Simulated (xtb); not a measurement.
**CH4AlF (SMILES [CH3][AlH][F]) at GFN0-xTB**

Aim: the electronic atomisation energy of CH4AlF at GFN0-xTB, from 5 runs. 

Program for the calculation: xtb 6.7.1 later snapshot.

4 further runs of the same task are left out: 4 set aside as unsound or not needed.

**1. The structure to begin with**

CH4AlF has 7 atoms, charge 0, and is taken as a singlet. SMILES: `[CH3][AlH][F]`. The shape comes from GFN2-xTB, which is rough for such elements, and wasn't checked as a minimum.

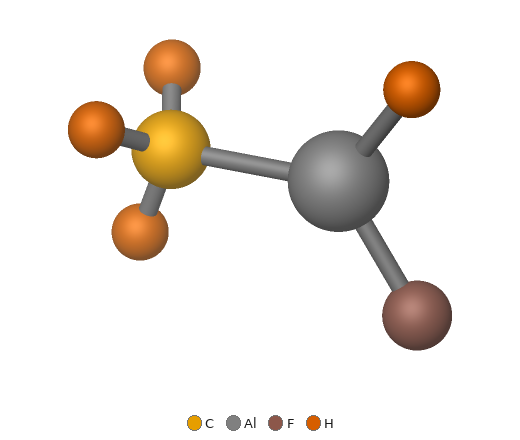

The structure, seen from a chosen angle (carbon amber, aluminium grey, fluorine brown, hydrogen orange).

**2. Energy and forces at GFN0-xTB**

.CHRG

```
0
```

.UHF

```
0
```

coord

```
$coord
     -1.324395657183      1.063103225931     -0.458201893438  c
      1.549027401617     -1.170855409557      0.437377111545  al
      1.494206446742     -3.072449014245      2.910518382626  f
     -0.801092698751      3.062131109605     -0.481540011077  h
     -2.873082908097      0.852285379467      0.901758409410  h
     -2.099447929937      0.654733410399     -2.329408702042  h
      4.054804242871     -1.388929804339     -0.980503297023  h
$end
```

Run with:

```console
xtb coord --gfn 0 --grad | tee xtb.out
```

The program printed:

```text
* xtb version 6.7.1
[...]
          :  # basis functions                  26          :
[...]
          :  # electrons                        18          :
[...]
 Zeroth order Hamiltonian       ...        0 min,  0.000 sec ( 16.325%)
[...]
         ::                     SUMMARY                     ::
         :::::::::::::::::::::::::::::::::::::::::::::::::::::
         :: total energy              -9.594801065571 Eh    ::
         :: gradient norm              0.021098373336 Eh/a0 ::
         :: HOMO-LUMO gap              5.076512785402 eV    ::
         ::.................................................::
         :: H0 energy                 -9.609039109184 Eh    ::
         :: repulsion energy           0.085746341757 Eh    ::
         :: electrostat energy        -0.070551334942 Eh    ::
         :: -> Gsolv                   0.000000000000 Eh    ::
         ::    -> Gsasa                0.000000000000 Eh    ::
         ::    -> Gshift               0.000000000000 Eh    ::
         :: dispersion energy         -0.000956963202 Eh    ::
         :: short-range corr.         -0.000000000000 Eh    ::
         :: add. restraining           0.000000000000 Eh    ::
         :: total charge               0.000000000000 e     ::
         :::::::::::::::::::::::::::::::::::::::::::::::::::::
[...]
         9        2.0000           -0.4336968             -11.8015 (HOMO)
        10                         -0.2471384              -6.7250 (LUMO)
[...]
          | TOTAL ENERGY               -9.594801065571 Eh   |
          | GRADIENT NORM               0.021098373336 Eh/α |
          | HOMO-LUMO GAP               5.076512785402 eV   |
           -------------------------------------------------
[...]
```

Standard error:

```text
normal termination of xtb
```

Run time: 0.022 s. Hardware: 1 thread of Arm Neoverse V1, shared host.

**3. The Al atom: a single-point energy at GFN0-xTB**

.CHRG is that of step 2.

.UHF

```
1
```

start.xyz

```xyz
1
Al
Al     0.000000     0.000000     0.000000
```

Run with:

```console
xtb start.xyz --gfn0 --scc > start.out 2> xtb.err
```

The program printed:

```text
* xtb version 6.7.1
[...]
          :  # basis functions                  10          :
[...]
          :  # electrons                         3          :
[...]
 Zeroth order Hamiltonian       ...        0 min,  0.000 sec ( 29.368%)
[...]
         ::                     SUMMARY                     ::
         :::::::::::::::::::::::::::::::::::::::::::::::::::::
         :: total energy              -1.043456732965 Eh    ::
         :: gradient norm              0.000000000000 Eh/a0 ::
         :: HOMO-LUMO gap              0.000000000000 eV    ::
         ::.................................................::
         :: H0 energy                 -1.043456732965 Eh    ::
         :: repulsion energy           0.000000000000 Eh    ::
         :: electrostat energy         0.000000000000 Eh    ::
         :: -> Gsolv                   0.000000000000 Eh    ::
         ::    -> Gsasa                0.000000000000 Eh    ::
         ::    -> Gshift               0.000000000000 Eh    ::
         :: dispersion energy          0.000000000000 Eh    ::
         :: short-range corr.          0.000000000000 Eh    ::
         :: add. restraining           0.000000000000 Eh    ::
         :: total charge               0.000000000000 e     ::
         :::::::::::::::::::::::::::::::::::::::::::::::::::::
[...]
         2        0.3333           -0.2021599              -5.5011 (HOMO)
         3        0.3333           -0.2021599              -5.5011 (LUMO)
[...]
          | TOTAL ENERGY               -1.043456732965 Eh   |
          | GRADIENT NORM               0.000000000000 Eh/α |
          | HOMO-LUMO GAP               0.000000000000 eV   |
           -------------------------------------------------
[...]
```

Standard error:

```text
normal termination of xtb
```

Run time: 0.018 s. Hardware: 1 thread of Arm Neoverse V1, shared host.

**4. The C atom: a single-point energy at GFN0-xTB**

struc.tmol

```
$coord
      0.000000000000      0.000000000000      0.000000000000  c
$end
```

Run the same way, it converges to -1.87986 Eh (log not shown).

**5. The F atom: the energy at GFN0-xTB**

mol.xyz

```xyz
1

F      0.00000     0.00000     0.00000
```

Run the same way, it converges to -3.78100 Eh (log not shown).

**6. The H atom: a single-point energy at GFN0-xTB**

input.xyz

```xyz
1

H      0.000000     0.000000     0.000000
```

Run the same way, it converges to -0.43814 Eh (log not shown).

**7. Results**

Level: GFN0-xTB.

| quantity | value |
| --- | --- |
| molecule: total energy | -9.59480 Eh |
| molecule: dipole moment | 2.65 D |
| molecule: HOMO energy | -11.80 eV |
| molecule: LUMO energy | -6.72 eV |
| molecule: HOMO–LUMO gap | 5.08 eV |
| molecule: dispersion energy | -2.51 kJ/mol |
| molecule: largest force on an atom | 0.803 eV/Å |
| molecule: mean polarisability (D4 model) | 45.4 bohr³ |
| Al atom: total energy | -1.04346 Eh |
| Al atom: dipole moment | 0.00 D |
| Al atom: HOMO energy (partly filled) | -5.50 eV |
| Al atom: LUMO energy | -5.50 eV |
| Al atom: mean polarisability (D4 model) | 60.9 bohr³ |
| C atom: total energy | -1.87986 Eh |
| C atom: dipole moment | 0.00 D |
| C atom: HOMO energy (partly filled) | -9.80 eV |
| C atom: LUMO energy | -9.80 eV |
| C atom: mean polarisability (D4 model) | 12.3 bohr³ |
| F atom: total energy | -3.78100 Eh |
| F atom: dipole moment | 0.00 D |
| F atom: HOMO energy (partly filled) | -12.10 eV |
| F atom: mean polarisability (D4 model) | 3.6 bohr³ |
| H atom: total energy | -0.43814 Eh |
| H atom: dipole moment | 0.00 D |
| H atom: HOMO energy (partly filled) | -11.92 eV |
| H atom: mean polarisability (D4 model) | 5.0 bohr³ |
| electronic atomisation energy | 30.965 eV |

What this shows: The method runs without spin polarisation, so open shells lack the exchange term that lowers high spin: such energies come out too high. The largest force (molecule) is 0.80 eV/Å: the shape isn't a stationary point for this species at this level. Taking the molecule apart into free atoms costs 30.96 eV (714 kcal/mol), before zero-point energy and without spin-orbit coupling. Tight-binding and semi-empirical models aren't fitted to free atoms, so this value can be far from the true one.
